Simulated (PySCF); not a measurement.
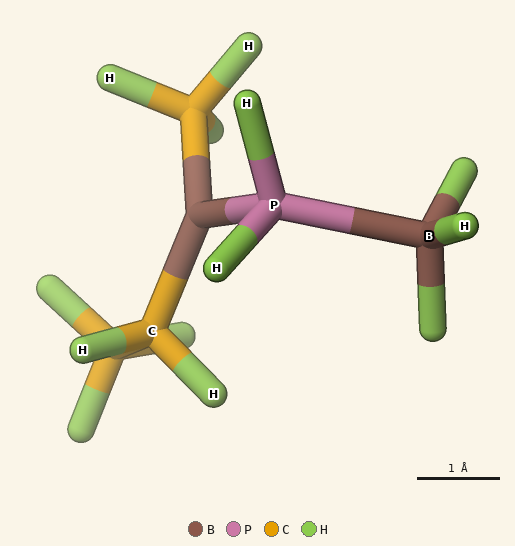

**Figure 1.** The input geometry (stick view, seen at a tilt).

## Run report: C₃H₁₃B₂P, NMR shielding calculation

The run: NMR shielding calculation of C₃H₁₃B₂P, SMILES [BH3-][PH2+]B(C)CC. Method and program: GIAO PBE0/pcSseg-1 NMR shielding, non-relativistic, gas phase (PySCF 2.14.0).

The geometry comes from this level: GFN2-xTB. Figures and captions count atoms from 1; the log counts them from 0 in places.

### Log
```
coarse grid: 15120 points
cycle   1  E = -512.6656276136  dE =  3.171e-01  |g| = 5.352e-01  |ddm| = 3.603e+00
cycle   2  E = -512.6536874465  dE =  1.194e-02  |g| = 5.777e-01  |ddm| = 1.258e+00
cycle   3  E = -512.7550712589  dE = -1.014e-01  |g| = 3.300e-02  |ddm| = 6.737e-01
cycle   4  E = -512.7553165446  dE = -2.453e-04  |g| = 1.371e-02  |ddm| = 4.960e-02
cycle   5  E = -512.7553664667  dE = -4.992e-05  |g| = 4.297e-03  |ddm| = 1.760e-02
cycle   6  E = -512.7553714562  dE = -4.989e-06  |g| = 5.889e-04  |ddm| = 4.539e-03
final grid: 137808 points
cycle   7  E = -512.7893684280  dE = -4.387e-05  |g| = 8.438e-03  |ddm| = 3.208e-02
cycle   8  E = -512.7893640597  dE =  4.368e-06  |g| = 9.414e-03  |ddm| = 1.567e-02
cycle   9  E = -512.7893874311  dE = -2.337e-05  |g| = 4.426e-04  |ddm| = 8.563e-03
cycle  10  E = -512.7893874802  dE = -4.908e-08  |g| = 1.170e-04  |ddm| = 5.754e-04
cycle  11  E = -512.7893874839  dE = -3.681e-09  |g| = 4.247e-05  |ddm| = 1.887e-04
cycle  12  E = -512.7893874845  dE = -5.837e-10  |g| = 7.255e-06  |ddm| = 6.281e-05
```

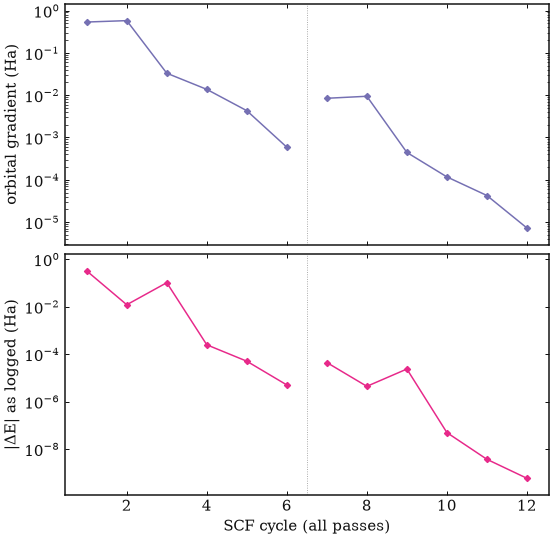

**Figure 2.** Convergence of the self-consistent field: orbital gradient and size of the energy change against the SCF cycle. The dotted line marks the change from a coarse to the final integration grid. The first 6 cycles use a coarse grid, the final grid takes over at cycle 7, and the field converges after 12 cycles in all.

```
converged SCF energy = -512.7893874845

GIAO shielding tensors (ppm)
atom      isotropic    diamagn.    paramagn.     s11        s22        s33       span
  0 B      153.964     189.077     -35.114    150.191    154.703    156.997      6.806
  1 P      447.611     969.999    -522.388    412.335    431.007    499.490     87.155
  2 B        2.902     194.442    -191.540    -69.569    -43.219    121.493    191.061
  3 C      171.874     254.296     -82.422    145.377    177.974    192.271     46.895
  4 C      158.071     254.230     -96.159    128.143    168.362    177.710     49.567
  5 C      175.362     245.886     -70.523    168.424    172.756    184.908     16.484
  6 H       30.530      28.794       1.737     26.966     28.521     36.105      9.139
  7 H       31.018      29.305       1.713     27.008     30.465     35.581      8.573
  8 H       30.913      29.229       1.684     27.067     30.189     35.484      8.418
  9 H       27.989      31.478      -3.489     23.865     25.914     34.190     10.325
 10 H       27.985      31.781      -3.796     23.740     26.230     33.986     10.246
 11 H       30.115      31.868      -1.753     25.683     29.712     34.948      9.265
 12 H       30.028      31.867      -1.840     25.887     29.951     34.245      8.358
 13 H       30.888      30.704       0.183     26.332     29.188     37.142     10.809
 14 H       29.551      33.224      -3.673     24.216     30.004     34.433     10.217
 15 H       30.370      32.561      -2.192     24.722     30.857     35.530     10.808
 16 H       30.510      30.023       0.487     26.271     29.279     35.980      9.709
 17 H       30.436      28.100       2.336     25.228     28.411     37.670     12.442
 18 H       30.610      30.314       0.296     26.779     28.710     36.340      9.562
```

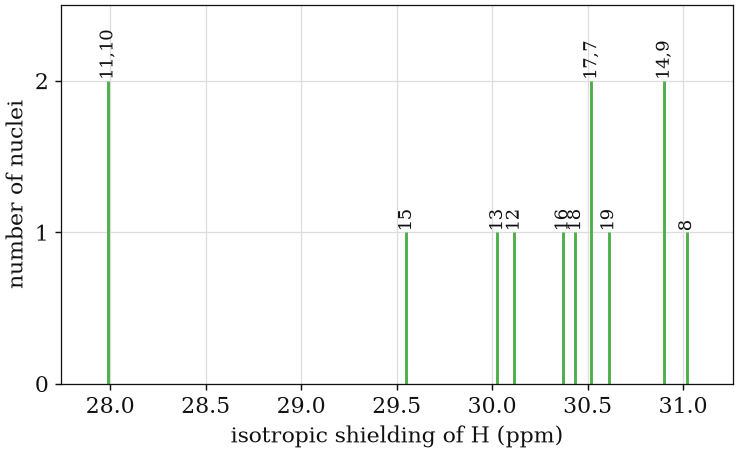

**Figure 3.** Isotropic shieldings of the hydrogen nuclei in this fixed geometry, labelled by atom number; shielding grows to the right, so chemical shift grows to the left. The least shielded is H11 (28.0 ppm), the most shielded H8 (31.0 ppm).

The run was set up as follows.

### Input file
```
{"job": {"kind": "nmr", "xc": "PBE0", "basis": "pcSseg-1"}, "charge": 0, "multiplicity": 1}
B     -2.673769    -0.611654     1.091312
P     -1.695971    -0.093401    -0.493301
B      0.107231     0.333083    -0.187180
C      0.482139     1.809488     0.193564
C      1.148363    -0.849523    -0.254521
C      2.553819    -0.581989     0.287422
H     -3.787411    -0.841546     0.742571
H     -2.082703    -1.569867     1.492032
H     -2.576199     0.327375     1.821889
H     -2.233968     0.968089    -1.205070
H     -1.717133    -1.024180    -1.521238
H      1.190587     1.868093     1.017551
H     -0.383203     2.420236     0.447950
H      0.973648     2.292680    -0.653077
H      0.728772    -1.718153     0.266791
H      1.236807    -1.174422    -1.298616
H      3.018259     0.247772    -0.239661
H      3.188393    -1.457636     0.169134
H      2.512534    -0.335193     1.345313
```

The first line tells a small driver script what to run in PySCF; the rest is the geometry in Å.

Command:
```bash
OMP_NUM_THREADS=1 python <driver script> task.json out
```

### Key numbers

| quantity | value |
| --- | --- |
| outcome | converged |
| total energy | −512.789387 hartree |
| HOMO | −8.07 eV |
| LUMO | −1.89 eV |
| dipole moment | 5.14 D |
| isotropic shielding, B | 2.9 to 154.0 ppm |
| isotropic shielding, P | 447.6 ppm |
| isotropic shielding, C | 158.1 to 175.4 ppm |
| isotropic shielding, H | 28.0 to 31.0 ppm |
| hardware | 1 CPU thread, shared host |
| wall time | 22 s |
| peak memory | 0.79 GiB |

Hardware used: one thread of Arm Neoverse V2. The machine was shared with other jobs.
